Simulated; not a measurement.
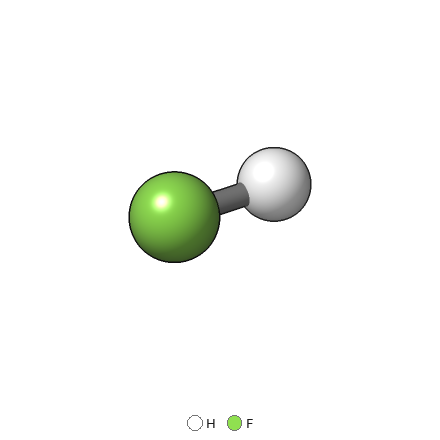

Simulated data, not a measurement (program: the program).

Every bond is drawn as one stick, whatever its order.

### What is the molecular formula?

HF, 2 atoms: 1 hydrogen and 1 fluorine.

### Which point group does it belong to?

C∞v.

### Count the bonded pairs by element.

1 F–H. Sticks follow a distance rule.

Timing: the PBE0-D4/def2-TZVP relaxation behind this (2 atoms in its input) took 0.55 s (wall time) on 4 threads of AMD EPYC 7R13. The host was shared, and the program was a development build.
